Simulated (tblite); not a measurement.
**Run report: C7H10Si (charge −1), geometry relaxation (part 1 of 2)**

The run: geometry relaxation of C7H10Si, charge −1, multiplicity 2. Method and program: GFN2-xTB geometry optimisation, gas phase (tblite 0.8.0).

It belongs to a series of runs on one base structure; here: electron added.

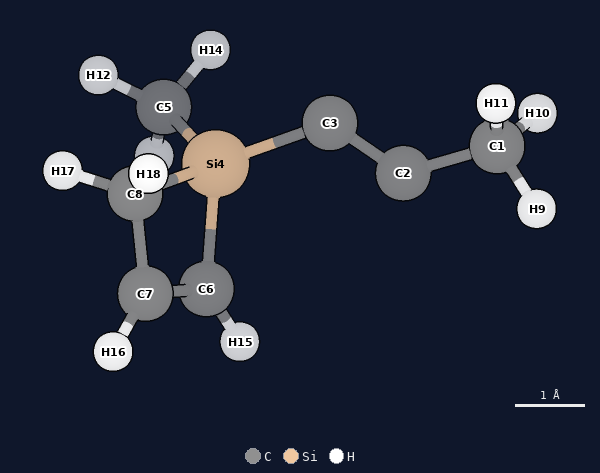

**Figure 1.** The structure as given in the input (ball-and-stick view, seen at a tilt; atoms are numbered from 1 in the order of the input). Bond lengths as drawn: C–C 1.30 to 1.49 Å, C–H 1.08 to 1.13 Å and C–Si 1.80 to 1.85 Å.

### Input
```
{"job": {"kind": "relax", "xc": "GFN2-xTB", "basis": "xTB"}, "charge": -1, "multiplicity": 2}
C      3.524100    -0.228000    -0.046500
C      2.081500    -0.212400    -0.386100
C      1.139100     0.462000     0.199300
Si    -0.637300     0.411700    -0.305400
C     -1.370400     1.976800    -0.911100
C     -1.044600    -1.110000    -1.245800
C     -1.857500    -1.653900    -0.347500
C     -1.763000    -0.586900     0.686100
H      3.975200    -1.195900    -0.399400
H      4.114800     0.571000    -0.520400
H      3.672800    -0.243400     1.053800
H     -2.214000     2.249700    -0.240000
H     -1.681600     1.888400    -1.974400
H     -0.593000     2.777200    -0.797400
H     -0.727200    -1.451100    -2.215300
H     -2.412300    -2.585000    -0.351300
H     -2.772100    -0.096500     0.846600
H     -1.443000    -0.967300     1.678400
```

The first line tells a small driver script what to run in tblite; the rest is the geometry in Å.

Command:
```bash
OMP_NUM_THREADS=1 python <driver script> task.json out
```

### Output
```
step      E/eV     max force
  0    -591.91700    4.976
  1    -592.35130    1.272
  2    -592.44826    1.069
  3    -592.55652    0.804
  4    -592.63344    0.515
  5    -592.67577    0.583
  6    -592.71476    0.597
  7    -592.75906    0.734
  8    -592.81064    0.583
  9    -592.86266    0.604
 10    -592.89724    0.585
 11    -592.93042    0.400
 12    -592.95206    0.322
 13    -592.97024    0.267
 14    -592.98508    0.383
 15    -592.99978    0.437
 16    -593.01490    0.369
 17    -593.03096    0.345
 18    -593.04819    0.440
 19    -593.06427    0.355
 20    -593.07740    0.614
 21    -593.08864    0.304
 22    -593.09996    0.253
 23    -593.10916    0.300
 24    -593.12108    0.306
 25    -593.12952    0.217
 26    -593.13622    0.198
 27    -593.14187    0.243
 28    -593.14788    0.230
 29    -593.15292    0.188
 30    -593.15616    0.126
 31    -593.15824    0.185
 32    -593.16024    0.125
 33    -593.16286    0.197
 34    -593.16700    0.204
 35    -593.17094    0.176
 36    -593.17491    0.159
 37    -593.17911    0.157
 38    -593.18404    0.223
 39    -593.18938    0.199
 40    -593.19432    0.204
 41    -593.19868    0.175
 42    -593.20339    0.154
 43    -593.20852    0.175
 44    -593.21299    0.168
 45    -593.21583    0.120
 46    -593.21761    0.101
 47    -593.21890    0.089
 48    -593.21969    0.141
 49    -593.22083    0.098
 50    -593.22229    0.084
 51    -593.22360    0.102
 52    -593.22500    0.088
 53    -593.22609    0.089
 54    -593.22716    0.087
 55    -593.22845    0.115
 56    -593.22996    0.116
 57    -593.23138    0.087
 58    -593.23266    0.073
 59    -593.23401    0.085
 60    -593.23563    0.101
 61    -593.23747    0.121
 62    -593.23914    0.106
 63    -593.24040    0.067
 64    -593.24139    0.065
 65    -593.24219    0.066
 66    -593.24281    0.068
 67    -593.24334    0.063
 68    -593.24390    0.078
 69    -593.24460    0.088
 70    -593.24555    0.082
 71    -593.24644    0.135
 72    -593.24747    0.099
 73    -593.24862    0.126
 74    -593.24981    0.087
 75    -593.25064    0.065
 76    -593.25112    0.044
 77    -593.25144    0.058
 78    -593.25186    0.077
 79    -593.25236    0.077
 80    -593.25276    0.048
 81    -593.25296    0.037
 82    -593.25306    0.026
 83    -593.25314    0.020
 84    -593.25323    0.027
 85    -593.25329    0.015
 86    -593.25332    0.017
 87    -593.25336    0.018
 88    -593.25340    0.018
 89    -593.25346    0.025
 90    -593.25354    0.025
 91    -593.25362    0.024
 92    -593.25367    0.021
 93    -593.25371    0.018
 94    -593.25374    0.017
 95    -593.25378    0.016
 96    -593.25383    0.018
 97    -593.25389    0.020
 98    -593.25394    0.016
 99    -593.25399    0.016
100    -593.25405    0.021
101    -593.25411    0.023
102    -593.25417    0.020
103    -593.25424    0.020
104    -593.25432    0.027
105    -593.25442    0.032
106    -593.25453    0.032
107    -593.25462    0.031
108    -593.25469    0.021
109    -593.25476    0.017
110    -593.25483    0.020
111    -593.25489    0.015
112    -593.25492    0.012
113    -593.25495    0.013
114    -593.25498    0.016
115    -593.25500    0.017
116    -593.25503    0.015
117    -593.25505    0.011
118    -593.25507    0.013
119    -593.25510    0.016
120    -593.25513    0.017
121    -593.25515    0.012
122    -593.25517    0.007
```

### Trajectory as extended XYZ (Å, eV, eV/Å), 26 of the 123 frames kept, from step=0 to step=122
```
18
Properties=species:S:1:pos:R:3:forces:R:3 step=0 energy=-591.91700
C     3.5241   -0.2280   -0.0465    0.6950  -1.2930   0.0160
C     2.0815   -0.2124   -0.3861   -0.2060   1.1680   0.8200
C     1.1391    0.4620    0.1993   -0.0500  -0.5270  -0.6680
Si   -0.6373    0.4117   -0.3054    3.6050   0.1020  -0.7290
C    -1.3704    1.9768   -0.9111   -0.3500   2.0370  -0.2710
C    -1.0446   -1.1100   -1.2458   -0.0540  -0.0230  -2.3510
C    -1.8575   -1.6539   -0.3475    0.0850  -0.1910   0.2860
C    -1.7630   -0.5869    0.6861   -3.4850  -1.2560   3.3230
H     3.9752   -1.1959   -0.3994   -0.1550   0.5390   0.0860
H     4.1148    0.5710   -0.5204   -0.2620  -0.0300   0.2450
H     3.6728   -0.2434    1.0538    0.1440   0.3410  -0.3290
H    -2.2140    2.2497   -0.2400    0.3640   0.0830  -0.8420
H    -1.6816    1.8884   -1.9744    0.0870   0.4260   0.9170
H    -0.5930    2.7772   -0.7974   -0.8690  -0.5230  -0.3780
H    -0.7272   -1.4511   -2.2153   -0.0500  -0.6100  -0.3290
H    -2.4123   -2.5850   -0.3513    0.1090  -0.0040   0.2410
H    -2.7721   -0.0965    0.8466    0.5410  -0.4380   0.2550
H    -1.4430   -0.9673    1.6784   -0.1470   0.1980  -0.2930
18
Properties=species:S:1:pos:R:3:forces:R:3 step=5 energy=-592.67577
C     3.5797   -0.2741   -0.0312    0.1010   0.1060   0.0570
C     2.1567   -0.1332   -0.3314    0.1170  -0.0530   0.1010
C     1.1670    0.4540    0.1905   -0.5790   0.0440  -0.0500
Si   -0.5773    0.3692   -0.3429   -0.0940   0.1130  -0.0930
C    -1.3541    2.0155   -0.8986   -0.0190   0.1700  -0.0720
C    -1.1342   -1.0882   -1.3664   -0.1170  -0.0350  -0.0470
C    -1.8410   -1.6532   -0.3506   -0.2320  -0.0410  -0.0360
C    -1.8463   -0.6217    0.7511    0.1740   0.1410  -0.1240
H     3.9889   -1.2093   -0.4150    0.0900  -0.0690   0.0300
H     4.0964    0.5598   -0.4921    0.4360   0.1530  -0.1290
H     3.7183   -0.2152    1.0483    0.4100  -0.1390   0.2470
H    -2.2189    2.2832   -0.3013    0.0090   0.0720   0.1110
H    -1.6903    1.9492   -1.9252    0.0150   0.0250  -0.1520
H    -0.6309    2.8182   -0.8386    0.0430   0.1430   0.0350
H    -0.7438   -1.5526   -2.2806   -0.4440  -0.0880   0.2780
H    -2.3880   -2.5890   -0.3275    0.0690  -0.1790   0.0640
H    -2.8230   -0.1226    0.9137    0.2320  -0.3600   0.0800
H    -1.4680   -0.9837    1.7213   -0.2110  -0.0050  -0.3000
18
Properties=species:S:1:pos:R:3:forces:R:3 step=10 energy=-592.89724
C     3.6545   -0.2471    0.0085    0.0260   0.0680   0.0950
C     2.2160   -0.0611   -0.2156   -0.0450   0.1490   0.2130
C     1.1144    0.4239    0.1453    0.2690  -0.0920  -0.1110
Si   -0.6266    0.3793   -0.4251   -0.0370  -0.0740  -0.0150
C    -1.3542    2.0850   -0.9186    0.0490  -0.2640   0.0080
C    -1.2614   -1.0848   -1.4176   -0.0090  -0.1890  -0.0790
C    -1.9021   -1.6575   -0.3658   -0.0490  -0.1950   0.0660
C    -1.8495   -0.6285    0.7203   -0.0550  -0.0550   0.1250
H     4.0143   -1.2059   -0.4021   -0.1420   0.1750   0.0350
H     4.2157    0.5604   -0.4884   -0.0540  -0.1680   0.1620
H     3.9000   -0.2427    1.0874    0.1020   0.0540  -0.1710
H    -2.2136    2.3352   -0.3058   -0.0180   0.0720   0.0400
H    -1.6904    2.0103   -1.9439   -0.0640   0.1690  -0.1570
H    -0.6378    2.8944   -0.8521    0.1030  -0.0150   0.0390
H    -0.9102   -1.6637   -2.2719   -0.1870   0.1630  -0.1920
H    -2.3423   -2.6481   -0.2839   -0.0070  -0.0070   0.0430
H    -2.8278   -0.2242    0.9752   -0.4340   0.3590  -0.1570
H    -1.5076   -1.0184    1.6778    0.5520  -0.1500   0.0560
18
Properties=species:S:1:pos:R:3:forces:R:3 step=15 energy=-592.99978
C     3.6959   -0.2233    0.0488   -0.0190  -0.0200  -0.0130
C     2.2588    0.0129   -0.0969    0.1460   0.0510   0.1070
C     1.0978    0.4036    0.1008   -0.0830   0.0860   0.0740
Si   -0.6589    0.3459   -0.4741   -0.0320   0.0030  -0.1190
C    -1.3486    2.0881   -0.9392   -0.0300   0.0960  -0.0500
C    -1.3439   -1.1202   -1.4382   -0.0810   0.0940   0.0490
C    -1.9428   -1.6904   -0.3547    0.0050  -0.0130  -0.0010
C    -1.8717   -0.6434    0.7262    0.0750  -0.1080  -0.1730
H     3.9894   -1.1864   -0.3971   -0.1030   0.0400   0.0370
H     4.2794    0.5513   -0.4622   -0.1120   0.0440   0.0030
H     4.0288   -0.2423    1.0999   -0.0900   0.0180  -0.0200
H    -2.1973    2.3688   -0.3105    0.0970  -0.1230  -0.0730
H    -1.7002    2.0895   -1.9726    0.0530  -0.0090   0.1350
H    -0.6213    2.8978   -0.8490    0.0740  -0.2800   0.0150
H    -1.0568   -1.6786   -2.3280   -0.0810   0.0500  -0.1120
H    -2.3311   -2.6979   -0.2446   -0.1030  -0.0140   0.0640
H    -2.8704   -0.2210    0.9747    0.4070  -0.1210   0.1020
H    -1.4160   -1.0482    1.6402   -0.1220   0.2050  -0.0250
18
Properties=species:S:1:pos:R:3:forces:R:3 step=20 energy=-593.07740
C     3.7039   -0.1983    0.0831   -0.1360   0.0910   0.0570
C     2.2769    0.1105    0.0442   -0.6010   0.1270   0.0010
C     1.0785    0.4225    0.0912    0.3060  -0.0380  -0.0120
Si   -0.6788    0.3050   -0.5479    0.1450  -0.1090  -0.0010
C    -1.3346    2.0625   -0.9632    0.0840  -0.0970   0.0110
C    -1.4324   -1.1437   -1.4689   -0.1170  -0.0740  -0.0900
C    -1.9672   -1.7405   -0.3566    0.1020   0.1300  -0.1050
C    -1.8242   -0.6755    0.6912    0.1680   0.1460   0.1920
H     3.9202   -1.1684   -0.3879   -0.0340   0.0570   0.0350
H     4.2756    0.5707   -0.4439   -0.0160   0.0160  -0.0810
H     4.0830   -0.2299    1.1135   -0.0140  -0.0670   0.0300
H    -2.1622    2.3477   -0.3215    0.0020  -0.0050   0.1370
H    -1.6960    2.1518   -1.9807    0.0720  -0.1050  -0.1540
H    -0.5434    2.7893   -0.8309    0.0840   0.1100   0.0150
H    -1.2160   -1.6334   -2.4189   -0.1090  -0.1460   0.0060
H    -2.3764   -2.7378   -0.1931    0.0310   0.1570  -0.1280
H    -2.7761   -0.2281    1.0023   -0.1320   0.0330  -0.0300
H    -1.3395   -0.9982    1.6115    0.1640  -0.2250   0.1160
18
Properties=species:S:1:pos:R:3:forces:R:3 step=24 energy=-593.12108
C     3.6775   -0.1693    0.1045    0.0500  -0.0550  -0.0120
C     2.2529    0.1540    0.1008    0.3010  -0.0430  -0.0340
C     1.0591    0.4461    0.0945   -0.1600   0.0670   0.0310
Si   -0.6643    0.2787   -0.5896   -0.1150   0.0960   0.0510
C    -1.3125    2.0454   -0.9730    0.0680   0.0340  -0.0020
C    -1.4862   -1.1486   -1.5019    0.0960   0.0860   0.0960
C    -1.9601   -1.7313   -0.3606   -0.0150   0.0160   0.0730
C    -1.7748   -0.6754    0.7026   -0.0580  -0.1150  -0.0910
H     3.8755   -1.1403   -0.3729   -0.1170  -0.0110  -0.0350
H     4.2583    0.5786   -0.4490   -0.1140   0.0420   0.0690
H     4.0928   -0.2367    1.1197   -0.0700   0.1000   0.0290
H    -2.1324    2.3286   -0.3073    0.1600  -0.0560  -0.1340
H    -1.6697    2.1469   -1.9992    0.0940  -0.0290   0.1590
H    -0.5012    2.7574   -0.8230   -0.1320  -0.0040  -0.0750
H    -1.3098   -1.6547   -2.4548   -0.1540  -0.0790   0.0950
H    -2.3911   -2.7177   -0.2002   -0.0110   0.0470  -0.0510
H    -2.7389   -0.2325    1.0116    0.1680  -0.0130   0.0070
H    -1.2837   -1.0228    1.6213    0.0090  -0.0830  -0.1770
18
Properties=species:S:1:pos:R:3:forces:R:3 step=29 energy=-593.15292
C     3.6616   -0.1511    0.1271   -0.0410   0.0310  -0.0020
C     2.2482    0.2033    0.1527   -0.1310   0.0080  -0.0130
C     1.0483    0.4721    0.1040    0.0670  -0.0140   0.0250
Si   -0.6595    0.2681   -0.6108    0.1490  -0.0950   0.0640
C    -1.2732    2.0309   -0.9846    0.0010   0.0470  -0.0130
C    -1.5221   -1.1470   -1.5126   -0.0600  -0.0870  -0.0030
C    -1.9669   -1.7317   -0.3668   -0.0930   0.0120  -0.0180
C    -1.7328   -0.6986    0.6924    0.0300   0.0490   0.0520
H     3.8049   -1.1213   -0.3683    0.0470   0.0000   0.0350
H     4.2232    0.6007   -0.4334    0.0550   0.0250  -0.0180
H     4.0928   -0.2152    1.1345   -0.0230  -0.0130  -0.0040
H    -2.0826    2.3052   -0.3167   -0.0890   0.0590   0.0150
H    -1.6298    2.1418   -2.0012   -0.0230  -0.0080  -0.0970
H    -0.4697    2.7405   -0.8327    0.0780   0.0860  -0.0290
H    -1.4491   -1.6816   -2.4617    0.0350   0.0580  -0.0640
H    -2.4178   -2.7056   -0.2120   -0.0650  -0.0730  -0.0100
H    -2.6694   -0.2342    1.0331    0.0250  -0.0220   0.0910
H    -1.2148   -1.0700    1.5806    0.0370  -0.0640  -0.0130
18
Properties=species:S:1:pos:R:3:forces:R:3 step=34 energy=-593.16700
C     3.6536   -0.1310    0.1383    0.0420  -0.0090   0.0200
C     2.2437    0.2284    0.1804    0.0640  -0.0040  -0.0420
C     1.0442    0.4846    0.1184   -0.0460   0.0030   0.0140
Si   -0.6447    0.2485   -0.6187   -0.1760   0.0820  -0.0610
C    -1.2516    2.0332   -0.9962   -0.0090  -0.0860  -0.0230
C    -1.5560   -1.1613   -1.5161    0.0380   0.1320  -0.0610
C    -2.0071   -1.7325   -0.3698    0.0260  -0.0400  -0.0510
C    -1.7075   -0.7163    0.6931   -0.0280  -0.0990   0.0170
H     3.7851   -1.1056   -0.3517    0.0490   0.0080  -0.0220
H     4.2216    0.6159   -0.4263    0.0010  -0.0250   0.0230
H     4.0883   -0.2065    1.1420    0.0220   0.0320   0.0390
H    -2.0692    2.3136   -0.3336    0.0480   0.0190  -0.0400
H    -1.6098    2.1387   -2.0167    0.0180  -0.0290  -0.0070
H    -0.4452    2.7489   -0.8530   -0.0410  -0.0610  -0.0110
H    -1.5174   -1.6750   -2.4832    0.0160   0.0420   0.0710
H    -2.4536   -2.7135   -0.2171   -0.0590   0.0720   0.0280
H    -2.6176   -0.2441    1.0822   -0.0250   0.0340   0.0850
H    -1.1657   -1.1195    1.5516    0.0630  -0.0710   0.0200
18
Properties=species:S:1:pos:R:3:forces:R:3 step=39 energy=-593.18938
C     3.6468   -0.1107    0.1506   -0.0200  -0.0160   0.0020
C     2.2305    0.2351    0.1586    0.0030  -0.0260   0.0000
C     1.0290    0.4955    0.1456    0.0660  -0.0630  -0.1020
Si   -0.6629    0.2448   -0.6027    0.1310  -0.0360   0.1450
C    -1.2341    2.0211   -1.0240   -0.0480   0.0770  -0.0280
C    -1.5805   -1.1331   -1.5163   -0.1360  -0.0230   0.1180
C    -2.0555   -1.7222   -0.3826    0.0370   0.0960   0.0990
C    -1.6852   -0.7644    0.7146    0.0260   0.1010  -0.0040
H     3.8029   -1.0858   -0.3335    0.0000   0.0170   0.0220
H     4.2207    0.6329   -0.4122    0.0030   0.0120   0.0730
H     4.0557   -0.1780    1.1675    0.0250   0.0520  -0.0320
H    -2.0490    2.3390   -0.3786   -0.0660  -0.0100  -0.0200
H    -1.5774    2.0958   -2.0511   -0.0350  -0.0070  -0.0280
H    -0.4313    2.7425   -0.8963    0.0640  -0.0980  -0.0080
H    -1.5477   -1.6287   -2.4877   -0.0110   0.0090  -0.0640
H    -2.5437   -2.6845   -0.2353   -0.0040   0.0730  -0.0750
H    -2.5381   -0.2622    1.1981    0.0160  -0.1940  -0.0170
H    -1.0891   -1.2310    1.5089   -0.0490   0.0360  -0.0800
18
Properties=species:S:1:pos:R:3:forces:R:3 step=44 energy=-593.21299
C     3.6522   -0.0803    0.1811    0.0470   0.0340   0.0120
C     2.2354    0.2551    0.1721   -0.0580  -0.0120   0.0130
C     1.0291    0.4864    0.1350    0.0570  -0.0390  -0.0530
Si   -0.6718    0.2379   -0.5847    0.0060  -0.0160  -0.0990
C    -1.2215    2.0118   -1.0675    0.0240  -0.0940   0.0360
C    -1.6647   -1.0954   -1.5083    0.1260   0.0660  -0.0840
C    -2.1157   -1.6959   -0.3767   -0.0190  -0.0130  -0.0560
C    -1.6459   -0.8070    0.7343   -0.0350  -0.0820   0.0510
H     3.8132   -1.0539   -0.3002    0.0540  -0.0190   0.0360
H     4.2347    0.6644   -0.3673   -0.0120   0.0630  -0.0660
H     4.0624   -0.1289    1.1971   -0.0380  -0.0460   0.0470
H    -2.0371    2.3702   -0.4434    0.0100   0.0150  -0.0210
H    -1.5492    2.0622   -2.1024    0.0030  -0.0150   0.0290
H    -0.3842    2.6928   -0.9491   -0.0290   0.0310  -0.0100
H    -1.6570   -1.5714   -2.4979   -0.1010   0.0710   0.1140
H    -2.6535   -2.6342   -0.2627   -0.0230   0.0170   0.0430
H    -2.4435   -0.3588    1.3395   -0.0590  -0.0160  -0.0140
H    -0.9916   -1.3488    1.4249    0.0460   0.0540   0.0220
18
Properties=species:S:1:pos:R:3:forces:R:3 step=49 energy=-593.22083
C     3.6591   -0.0637    0.1952    0.0030  -0.0180   0.0080
C     2.2383    0.2604    0.1860    0.0350  -0.0170  -0.0280
C     1.0322    0.4766    0.1165    0.0210  -0.0180   0.0070
Si   -0.6699    0.2279   -0.5909   -0.0380   0.0340   0.0250
C    -1.2126    1.9984   -1.0790    0.0070   0.0260  -0.0060
C    -1.6854   -1.0790   -1.5074   -0.0660  -0.0410   0.0380
C    -2.1331   -1.6880   -0.3788    0.0240  -0.0280   0.0170
C    -1.6325   -0.8287    0.7400    0.0300   0.0420  -0.0300
H     3.8227   -1.0408   -0.2802    0.0660   0.0200   0.0030
H     4.2333    0.6860   -0.3601   -0.0270  -0.0170   0.0310
H     4.0619   -0.1189    1.2146   -0.0060   0.0320  -0.0020
H    -2.0274    2.3771   -0.4657    0.0190  -0.0280   0.0200
H    -1.5383    2.0488   -2.1145    0.0140  -0.0370   0.0050
H    -0.3699    2.6735   -0.9652   -0.0190   0.0460  -0.0050
H    -1.7275   -1.5388   -2.4958   -0.0330   0.0080  -0.0920
H    -2.6943   -2.6124   -0.2651   -0.0220   0.0000   0.0020
H    -2.4182   -0.3998    1.3759    0.0060   0.0050  -0.0220
H    -0.9473   -1.3723    1.3982   -0.0150  -0.0080   0.0290
18
Properties=species:S:1:pos:R:3:forces:R:3 step=54 energy=-593.22716
C     3.6735   -0.0582    0.2066   -0.0090   0.0070  -0.0110
C     2.2484    0.2413    0.1697    0.0110  -0.0810  -0.0290
C     1.0422    0.4524    0.0981   -0.0690   0.0170   0.0160
Si   -0.6754    0.2294   -0.5843    0.0460  -0.0700  -0.0200
C    -1.2057    1.9988   -1.0868    0.0030   0.0080   0.0040
C    -1.7118   -1.0676   -1.5034   -0.0440   0.0280  -0.0070
C    -2.1421   -1.6900   -0.3756   -0.0170   0.0080  -0.0120
C    -1.6234   -0.8430    0.7449    0.0070  -0.0110  -0.0200
H     3.8797   -1.0302   -0.2616    0.0030  -0.0090   0.0020
H     4.2319    0.7029   -0.3459    0.0460   0.0260   0.0390
H     4.0567   -0.0983    1.2338    0.0140   0.0450  -0.0010
H    -2.0225    2.3797   -0.4789   -0.0290  -0.0160   0.0030
H    -1.5291    2.0182   -2.1234   -0.0150   0.0290   0.0030
H    -0.3745    2.6904   -0.9855    0.0190  -0.0260  -0.0040
H    -1.7856   -1.4997   -2.5066   -0.0150   0.0110   0.0320
H    -2.7370   -2.5939   -0.2630    0.0290  -0.0030  -0.0060
H    -2.4055   -0.4341    1.3977    0.0130   0.0610  -0.0170
H    -0.9286   -1.3918    1.3879    0.0060  -0.0240   0.0290
```

The GFN2-xTB geometry optimisation behind this (18 atoms in its input) took 0.8 s of wall time on one thread of Arm Neoverse V2, with a peak memory of 0.18 GiB. The host was shared, so the time is rough.
